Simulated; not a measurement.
Run report: GePH$_{7}$, molecular dynamics (part 1 of 3)

System: GePH$_{7}$.
Method: RKS revPBE/def2-SVP.

It belongs to a series of runs on one base structure; here: dynamics from the highest image of the converged band. Figures and captions count atoms from 1; the log counts them from 0 in places.

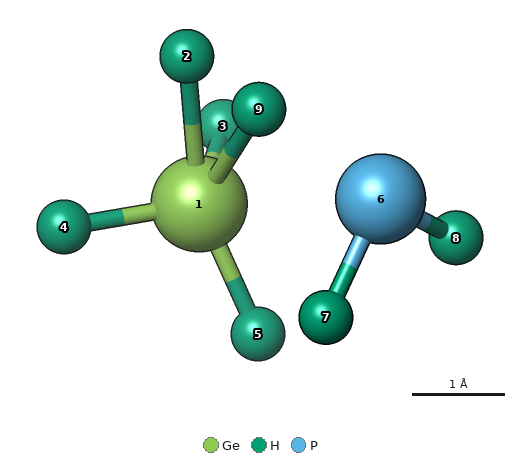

**Figure 1.** The input geometry (ball-and-stick view, seen at a tilt; atoms are numbered from 1 in the order of the input). Sticks mark near contacts. Bond lengths as drawn: Ge–H 1.55 to 1.84 Å and H–P 1.44 Å.

### The input
```yaml
crystal:
  periodic: [false, false, false]
  atoms:
    - { symbol: Ge, position_ang: [-0.19176, -0.054793, 0.009958] }
    - { symbol: H, position_ang: [-0.032252, 1.049302, 1.47912] }
    - { symbol: H, position_ang: [1.131091, -0.718792, 0.487599] }
    - { symbol: H, position_ang: [-0.093145, 1.23217, -0.855489] }
    - { symbol: H, position_ang: [-0.93401, -1.136446, -0.873983] }
    - { symbol: P, position_ang: [-2.585319, -0.337524, 1.666778] }
    - { symbol: H, position_ang: [-3.177878, -0.157863, 0.367152] }
    - { symbol: H, position_ang: [-2.244545, -1.72098, 1.46018] }
    - { symbol: H, position_ang: [-0.977984, 0.532828, 1.548484] }
basis:
  gaussian: { orbitals: def2-SVP }
hamiltonian:
  xc: revpbe
md:
  timestep: 0.5
  n_steps: 200
  ensemble: nve
  temperature: 300.0
  initial_velocities: maxwell_boltzmann
  seed: 6437
```

Command:
```bash
dft run input.yaml --threads 2 --pin off --max-ram 3072MiB --backend cpu --events-out ev --progress --plain --runs-dir out
```

### What the program printed
```
Engine: dft, aarch64-unknown-linux-gnu
Functional definition: revPBE
  parameter kappa = 1.245
  parameter beta = 0.06672455060314922
  exchange = pbe_x(kappa = kappa, mu = beta*pi^2/3)
  correlation = pbe_c(beta = beta)
964 factors; their error is unknown
mean field evaluation 1: about -65899.9664 eV, gradient 2.5e1 eV
mean field evaluation 2: about -65899.8728 eV, gradient 2.9e1 eV
mean field evaluation 4: about -65901.0309 eV, gradient 3.7e0 eV
mean field evaluation 8: about -65901.0892 eV, gradient 9.1e-2 eV
mean field evaluation 16: about -65901.0485 eV, gradient 1.8e-5 eV
mean field -65901.04854993 eV, -2421.8188648750 hartree, gradient 1.8e-5 eV, S^2 0.000000; 0 other end points of the search recorded, 0 dependent functions left out
the calculation of the forces begins
reference -65901.04859224 eV, -2421.8188664299 hartree; 27, 27 occupied and 58, 58 virtual orbitals, 964 factors
md step     0: t =     0.00 fs  T =   300.0 K  F+E_penalty+E_count = -65901.04854993 eV  E_kin = 0.271446 eV  conserved = -65900.77710394 eV  (25 SCF iters)
these checks for a lower state are left out or cut short: starts, cluster_reference, orbital_swaps, neighbouring_geometries, increment
964 factors; their error is unknown
mean field -65901.04582649 eV, -2421.8187647904 hartree, gradient 8.1e-6 eV, S^2 0.000000; 0 other end points of the search recorded, 0 dependent functions left out
the calculation of the forces begins
reference -65901.04586874 eV, -2421.8187663431 hartree; 27, 27 occupied and 58, 58 virtual orbitals, 964 factors
md step     1: t =     0.50 fs  T =   297.0 K  F+E_penalty+E_count = -65901.04582649 eV  E_kin = 0.268755 eV  conserved = -65900.77707133 eV  (28 SCF iters)
[... from here on the SCF iterations and repeated set-up lines of each step are left out, up to the last step ...]
md step     2: t =     1.00 fs  T =   288.6 K  F+E_penalty+E_count = -65901.03815611 eV  E_kin = 0.261155 eV  conserved = -65900.77700076 eV  (28 SCF iters)
md step     3: t =     1.50 fs  T =   276.0 K  F+E_penalty+E_count = -65901.02662056 eV  E_kin = 0.249717 eV  conserved = -65900.77690326 eV  (28 SCF iters)
md step     4: t =     2.00 fs  T =   260.8 K  F+E_penalty+E_count = -65901.01273804 eV  E_kin = 0.235946 eV  conserved = -65900.77679216 eV  (28 SCF iters)
md step     5: t =     2.50 fs  T =   244.9 K  F+E_penalty+E_count = -65900.99825788 eV  E_kin = 0.221577 eV  conserved = -65900.77668107 eV  (28 SCF iters)
md step     6: t =     3.00 fs  T =   230.3 K  F+E_penalty+E_count = -65900.98495592 eV  E_kin = 0.208377 eV  conserved = -65900.77657847 eV  (29 SCF iters)
md step     7: t =     3.50 fs  T =   218.8 K  F+E_penalty+E_count = -65900.97447408 eV  E_kin = 0.197982 eV  conserved = -65900.77649223 eV  (28 SCF iters)
md step     8: t =     4.00 fs  T =   212.0 K  F+E_penalty+E_count = -65900.96820783 eV  E_kin = 0.191783 eV  conserved = -65900.77642472 eV  (28 SCF iters)
md step     9: t =     4.50 fs  T =   211.0 K  F+E_penalty+E_count = -65900.96726893 eV  E_kin = 0.190895 eV  conserved = -65900.77637428 eV  (28 SCF iters)
md step    10: t =     5.00 fs  T =   216.8 K  F+E_penalty+E_count = -65900.97251471 eV  E_kin = 0.196179 eV  conserved = -65900.77633571 eV  (29 SCF iters)
md step    11: t =     5.50 fs  T =   230.2 K  F+E_penalty+E_count = -65900.98463290 eV  E_kin = 0.208330 eV  conserved = -65900.77630246 eV  (29 SCF iters)
md step    12: t =     6.00 fs  T =   252.0 K  F+E_penalty+E_count = -65901.00425303 eV  E_kin = 0.227986 eV  conserved = -65900.77626727 eV  (28 SCF iters)
md step    13: t =     6.50 fs  T =   282.7 K  F+E_penalty+E_count = -65901.03205789 eV  E_kin = 0.255827 eV  conserved = -65900.77623122 eV  (27 SCF iters)
md step    14: t =     7.00 fs  T =   323.4 K  F+E_penalty+E_count = -65901.06882310 eV  E_kin = 0.292624 eV  conserved = -65900.77619883 eV  (28 SCF iters)
md step    15: t =     7.50 fs  T =   374.8 K  F+E_penalty+E_count = -65901.11535378 eV  E_kin = 0.339165 eV  conserved = -65900.77618927 eV  (28 SCF iters)
md step    16: t =     8.00 fs  T =   437.6 K  F+E_penalty+E_count = -65901.17222858 eV  E_kin = 0.395989 eV  conserved = -65900.77623910 eV  (27 SCF iters)
md step    17: t =     8.50 fs  T =   511.6 K  F+E_penalty+E_count = -65901.23930531 eV  E_kin = 0.462905 eV  conserved = -65900.77639987 eV  (25 SCF iters)
md step    18: t =     9.00 fs  T =   594.9 K  F+E_penalty+E_count = -65901.31500346 eV  E_kin = 0.538272 eV  conserved = -65900.77673155 eV  (27 SCF iters)
md step    19: t =     9.50 fs  T =   683.3 K  F+E_penalty+E_count = -65901.39549653 eV  E_kin = 0.618222 eV  conserved = -65900.77727476 eV  (26 SCF iters)
md step    20: t =    10.00 fs  T =   769.4 K  F+E_penalty+E_count = -65901.47421217 eV  E_kin = 0.696204 eV  conserved = -65900.77800796 eV  (26 SCF iters)
md step    21: t =    10.50 fs  T =   843.9 K  F+E_penalty+E_count = -65901.54231883 eV  E_kin = 0.763534 eV  conserved = -65900.77878531 eV  (26 SCF iters)
md step    22: t =    11.00 fs  T =   897.1 K  F+E_penalty+E_count = -65901.59102933 eV  E_kin = 0.811722 eV  conserved = -65900.77930703 eV  (26 SCF iters)
md step    23: t =    11.50 fs  T =   924.9 K  F+E_penalty+E_count = -65901.61603835 eV  E_kin = 0.836841 eV  conserved = -65900.77919764 eV  (26 SCF iters)
md step    24: t =    12.00 fs  T =   933.3 K  F+E_penalty+E_count = -65901.62274957 eV  E_kin = 0.844482 eV  conserved = -65900.77826752 eV  (25 SCF iters)
md step    25: t =    12.50 fs  T =   941.1 K  F+E_penalty+E_count = -65901.62839401 eV  E_kin = 0.851539 eV  conserved = -65900.77685514 eV  (25 SCF iters)
md step    26: t =    13.00 fs  T =   973.1 K  F+E_penalty+E_count = -65901.65637656 eV  E_kin = 0.880515 eV  conserved = -65900.77586196 eV  (23 SCF iters)
md step    27: t =    13.50 fs  T =  1046.4 K  F+E_penalty+E_count = -65901.72293176 eV  E_kin = 0.946780 eV  conserved = -65900.77615218 eV  (23 SCF iters)
md step    28: t =    14.00 fs  T =  1157.3 K  F+E_penalty+E_count = -65901.82484556 eV  E_kin = 1.047113 eV  conserved = -65900.77773238 eV  (23 SCF iters)
md step    29: t =    14.50 fs  T =  1281.9 K  F+E_penalty+E_count = -65901.93950976 eV  E_kin = 1.159857 eV  conserved = -65900.77965318 eV  (24 SCF iters)
md step    30: t =    15.00 fs  T =  1390.1 K  F+E_penalty+E_count = -65902.03857839 eV  E_kin = 1.257784 eV  conserved = -65900.78079481 eV  (24 SCF iters)
md step    31: t =    15.50 fs  T =  1462.9 K  F+E_penalty+E_count = -65902.10434395 eV  E_kin = 1.323674 eV  conserved = -65900.78066963 eV  (23 SCF iters)
md step    32: t =    16.00 fs  T =  1500.5 K  F+E_penalty+E_count = -65902.13729966 eV  E_kin = 1.357713 eV  conserved = -65900.77958641 eV  (23 SCF iters)
md step    33: t =    16.50 fs  T =  1518.4 K  F+E_penalty+E_count = -65902.15212882 eV  E_kin = 1.373852 eV  conserved = -65900.77827649 eV  (23 SCF iters)
md step    34: t =    17.00 fs  T =  1536.0 K  F+E_penalty+E_count = -65902.16722694 eV  E_kin = 1.389833 eV  conserved = -65900.77739373 eV  (23 SCF iters)
md step    35: t =    17.50 fs  T =  1567.0 K  F+E_penalty+E_count = -65902.19503153 eV  E_kin = 1.417835 eV  conserved = -65900.77719697 eV  (23 SCF iters)
md step    36: t =    18.00 fs  T =  1614.1 K  F+E_penalty+E_count = -65902.23798668 eV  E_kin = 1.460465 eV  conserved = -65900.77752130 eV  (24 SCF iters)
md step    37: t =    18.50 fs  T =  1671.8 K  F+E_penalty+E_count = -65902.29065157 eV  E_kin = 1.512643 eV  conserved = -65900.77800868 eV  (24 SCF iters)
md step    38: t =    19.00 fs  T =  1731.3 K  F+E_penalty+E_count = -65902.34485928 eV  E_kin = 1.566503 eV  conserved = -65900.77835633 eV  (24 SCF iters)
md step    39: t =    19.50 fs  T =  1785.8 K  F+E_penalty+E_count = -65902.39424390 eV  E_kin = 1.615799 eV  conserved = -65900.77844522 eV  (24 SCF iters)
md step    40: t =    20.00 fs  T =  1832.3 K  F+E_penalty+E_count = -65902.43622194 eV  E_kin = 1.657910 eV  conserved = -65900.77831161 eV  (23 SCF iters)
md step    41: t =    20.50 fs  T =  1871.7 K  F+E_penalty+E_count = -65902.47165380 eV  E_kin = 1.693590 eV  conserved = -65900.77806429 eV  (25 SCF iters)
md step    42: t =    21.00 fs  T =  1907.0 K  F+E_penalty+E_count = -65902.50331930 eV  E_kin = 1.725503 eV  conserved = -65900.77781669 eV  (25 SCF iters)
md step    43: t =    21.50 fs  T =  1941.3 K  F+E_penalty+E_count = -65902.53422550 eV  E_kin = 1.756569 eV  conserved = -65900.77765644 eV  (24 SCF iters)
md step    44: t =    22.00 fs  T =  1976.8 K  F+E_penalty+E_count = -65902.56626034 eV  E_kin = 1.788621 eV  conserved = -65900.77763899 eV  (24 SCF iters)
md step    45: t =    22.50 fs  T =  2013.2 K  F+E_penalty+E_count = -65902.59932933 eV  E_kin = 1.821543 eV  conserved = -65900.77778652 eV  (24 SCF iters)
md step    46: t =    23.00 fs  T =  2047.8 K  F+E_penalty+E_count = -65902.63101243 eV  E_kin = 1.852926 eV  conserved = -65900.77808627 eV  (24 SCF iters)
md step    47: t =    23.50 fs  T =  2075.9 K  F+E_penalty+E_count = -65902.65680841 eV  E_kin = 1.878334 eV  conserved = -65900.77847476 eV  (22 SCF iters)
md step    48: t =    24.00 fs  T =  2091.4 K  F+E_penalty+E_count = -65902.67115279 eV  E_kin = 1.892327 eV  conserved = -65900.77882538 eV  (22 SCF iters)
md step    49: t =    24.50 fs  T =  2089.3 K  F+E_penalty+E_count = -65902.66938532 eV  E_kin = 1.890435 eV  conserved = -65900.77895017 eV  (22 SCF iters)
md step    50: t =    25.00 fs  T =  2068.8 K  F+E_penalty+E_count = -65902.65055861 eV  E_kin = 1.871910 eV  conserved = -65900.77864825 eV  (23 SCF iters)
md step    51: t =    25.50 fs  T =  2036.3 K  F+E_penalty+E_count = -65902.62027492 eV  E_kin = 1.842444 eV  conserved = -65900.77783130 eV  (22 SCF iters)
md step    52: t =    26.00 fs  T =  2006.0 K  F+E_penalty+E_count = -65902.59171740 eV  E_kin = 1.815045 eV  conserved = -65900.77667265 eV  (22 SCF iters)
md step    53: t =    26.50 fs  T =  1997.2 K  F+E_penalty+E_count = -65902.58273227 eV  E_kin = 1.807075 eV  conserved = -65900.77565741 eV  (23 SCF iters)
md step    54: t =    27.00 fs  T =  2026.0 K  F+E_penalty+E_count = -65902.60854356 eV  E_kin = 1.833184 eV  conserved = -65900.77535939 eV  (23 SCF iters)
md step    55: t =    27.50 fs  T =  2097.0 K  F+E_penalty+E_count = -65902.67341573 eV  E_kin = 1.897370 eV  conserved = -65900.77604593 eV  (23 SCF iters)
md step    56: t =    28.00 fs  T =  2198.6 K  F+E_penalty+E_count = -65902.76683501 eV  E_kin = 1.989372 eV  conserved = -65900.77746323 eV  (22 SCF iters)
md step    57: t =    28.50 fs  T =  2307.8 K  F+E_penalty+E_count = -65902.86718301 eV  E_kin = 2.088155 eV  conserved = -65900.77902780 eV  (22 SCF iters)
md step    58: t =    29.00 fs  T =  2398.4 K  F+E_penalty+E_count = -65902.95030138 eV  E_kin = 2.170093 eV  conserved = -65900.78020879 eV  (23 SCF iters)
md step    59: t =    29.50 fs  T =  2450.0 K  F+E_penalty+E_count = -65902.99759137 eV  E_kin = 2.216853 eV  conserved = -65900.78073864 eV  (24 SCF iters)
md step    60: t =    30.00 fs  T =  2453.3 K  F+E_penalty+E_count = -65903.00039295 eV  E_kin = 2.219807 eV  conserved = -65900.78058613 eV  (23 SCF iters)
md step    61: t =    30.50 fs  T =  2410.4 K  F+E_penalty+E_count = -65902.96080756 eV  E_kin = 2.180976 eV  conserved = -65900.77983113 eV  (22 SCF iters)
md step    62: t =    31.00 fs  T =  2334.1 K  F+E_penalty+E_count = -65902.89054402 eV  E_kin = 2.111924 eV  conserved = -65900.77862038 eV  (23 SCF iters)
md step    63: t =    31.50 fs  T =  2245.0 K  F+E_penalty+E_count = -65902.80848844 eV  E_kin = 2.031287 eV  conserved = -65900.77720108 eV  (22 SCF iters)
md step    64: t =    32.00 fs  T =  2167.0 K  F+E_penalty+E_count = -65902.73666183 eV  E_kin = 1.960720 eV  conserved = -65900.77594163 eV  (22 SCF iters)
md step    65: t =    32.50 fs  T =  2121.2 K  F+E_penalty+E_count = -65902.69449540 eV  E_kin = 1.919265 eV  conserved = -65900.77522991 eV  (25 SCF iters)
md step    66: t =    33.00 fs  T =  2119.4 K  F+E_penalty+E_count = -65902.69299281 eV  E_kin = 1.917719 eV  conserved = -65900.77527370 eV  (25 SCF iters)
md step    67: t =    33.50 fs  T =  2161.4 K  F+E_penalty+E_count = -65902.73163956 eV  E_kin = 1.955676 eV  conserved = -65900.77596398 eV  (25 SCF iters)
md step    68: t =    34.00 fs  T =  2235.8 K  F+E_penalty+E_count = -65902.79995209 eV  E_kin = 2.023008 eV  conserved = -65900.77694427 eV  (25 SCF iters)
md step    69: t =    34.50 fs  T =  2326.3 K  F+E_penalty+E_count = -65902.88268448 eV  E_kin = 2.104856 eV  conserved = -65900.77782833 eV  (24 SCF iters)
md step    70: t =    35.00 fs  T =  2417.3 K  F+E_penalty+E_count = -65902.96559163 eV  E_kin = 2.187204 eV  conserved = -65900.77838802 eV  (25 SCF iters)
md step    71: t =    35.50 fs  T =  2498.2 K  F+E_penalty+E_count = -65903.03902054 eV  E_kin = 2.260425 eV  conserved = -65900.77859516 eV  (23 SCF iters)
md step    72: t =    36.00 fs  T =  2564.1 K  F+E_penalty+E_count = -65903.09858339 eV  E_kin = 2.320026 eV  conserved = -65900.77855709 eV  (22 SCF iters)
md step    73: t =    36.50 fs  T =  2614.1 K  F+E_penalty+E_count = -65903.14375255 eV  E_kin = 2.365325 eV  conserved = -65900.77842718 eV  (23 SCF iters)
md step    74: t =    37.00 fs  T =  2649.5 K  F+E_penalty+E_count = -65903.17568903 eV  E_kin = 2.397353 eV  conserved = -65900.77833626 eV  (22 SCF iters)
md step    75: t =    37.50 fs  T =  2671.2 K  F+E_penalty+E_count = -65903.19532524 eV  E_kin = 2.416965 eV  conserved = -65900.77836056 eV  (22 SCF iters)
md step    76: t =    38.00 fs  T =  2678.7 K  F+E_penalty+E_count = -65903.20222836 eV  E_kin = 2.423719 eV  conserved = -65900.77850941 eV  (24 SCF iters)
md step    77: t =    38.50 fs  T =  2669.9 K  F+E_penalty+E_count = -65903.19448675 eV  E_kin = 2.415768 eV  conserved = -65900.77871828 eV  (23 SCF iters)
md step    78: t =    39.00 fs  T =  2642.4 K  F+E_penalty+E_count = -65903.16974823 eV  E_kin = 2.390907 eV  conserved = -65900.77884098 eV  (24 SCF iters)
md step    79: t =    39.50 fs  T =  2595.8 K  F+E_penalty+E_count = -65903.12742864 eV  E_kin = 2.348753 eV  conserved = -65900.77867559 eV  (24 SCF iters)
md step    80: t =    40.00 fs  T =  2534.8 K  F+E_penalty+E_count = -65903.07162635 eV  E_kin = 2.293575 eV  conserved = -65900.77805123 eV  (24 SCF iters)
md step    81: t =    40.50 fs  T =  2471.6 K  F+E_penalty+E_count = -65903.01337300 eV  E_kin = 2.236391 eV  conserved = -65900.77698207 eV  (23 SCF iters)
md step    82: t =    41.00 fs  T =  2425.0 K  F+E_penalty+E_count = -65902.97001257 eV  E_kin = 2.194224 eV  conserved = -65900.77578882 eV  (23 SCF iters)
md step    83: t =    41.50 fs  T =  2415.0 K  F+E_penalty+E_count = -65902.96012473 eV  E_kin = 2.185103 eV  conserved = -65900.77502165 eV  (23 SCF iters)
md step    84: t =    42.00 fs  T =  2453.8 K  F+E_penalty+E_count = -65902.99535947 eV  E_kin = 2.220236 eV  conserved = -65900.77512383 eV  (22 SCF iters)
md step    85: t =    42.50 fs  T =  2539.7 K  F+E_penalty+E_count = -65903.07402113 eV  E_kin = 2.297927 eV  conserved = -65900.77609461 eV  (22 SCF iters)
md step    86: t =    43.00 fs  T =  2656.5 K  F+E_penalty+E_count = -65903.18111050 eV  E_kin = 2.403622 eV  conserved = -65900.77748899 eV  (22 SCF iters)
md step    87: t =    43.50 fs  T =  2780.7 K  F+E_penalty+E_count = -65903.29480256 eV  E_kin = 2.516043 eV  conserved = -65900.77875920 eV  (23 SCF iters)
md step    88: t =    44.00 fs  T =  2890.1 K  F+E_penalty+E_count = -65903.39461366 eV  E_kin = 2.615028 eV  conserved = -65900.77958584 eV  (22 SCF iters)
md step    89: t =    44.50 fs  T =  2969.1 K  F+E_penalty+E_count = -65903.46648051 eV  E_kin = 2.686532 eV  conserved = -65900.77994868 eV  (22 SCF iters)
```

The revPBE/def2-SVP dynamics run behind this (9 atoms in its input) took 3.8 min (wall time) on 2 threads of Arm Neoverse V1, with a peak memory of 0.12 GiB. The host was shared with other jobs. The program was a development build.
